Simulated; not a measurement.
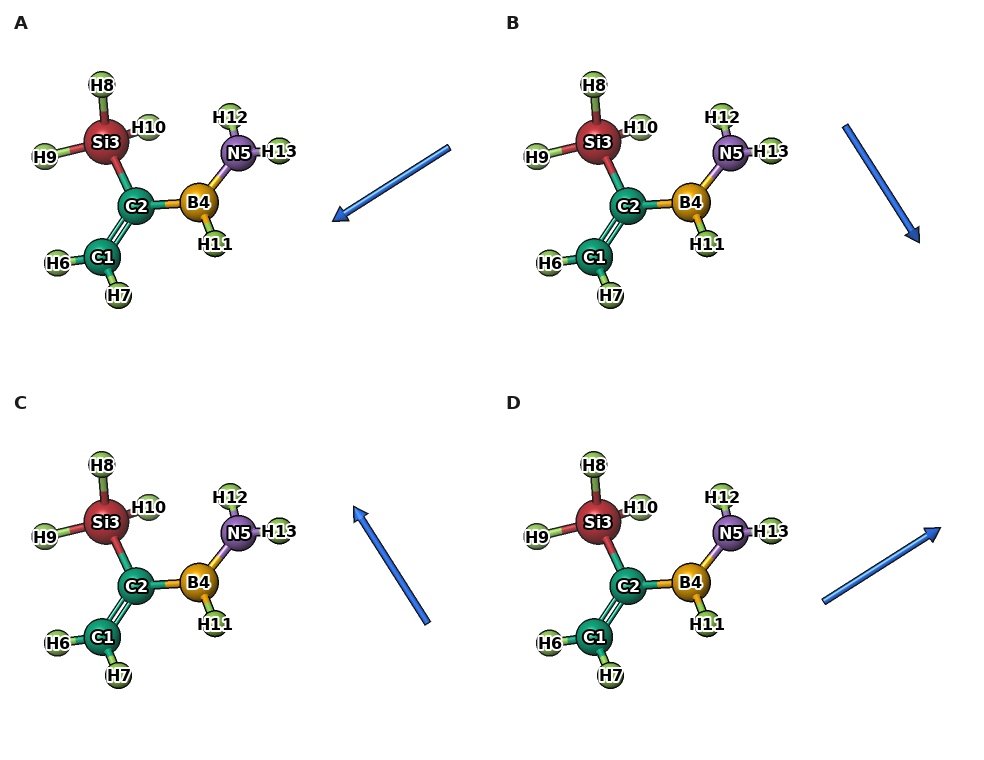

The same molecule four times, each with an arrow. Computed geometry: PBE-D4/def2-SVP optimisation. No frequency run is at hand to confirm it as a minimum. Properties computed with RKS PBE-D4/def2-SVP.

Question: Which arrow points along the dipole moment, from the negative to the positive end?

Answer: D. The dipole moment is 1.42 D; it points from the side of H6 to the side of H13 (the outermost atoms at the two ends).

The run behind this (13 atoms in its input) took 16 s of wall time on 4 threads of Arm Neoverse V1. The host was shared, and the program was a development build.
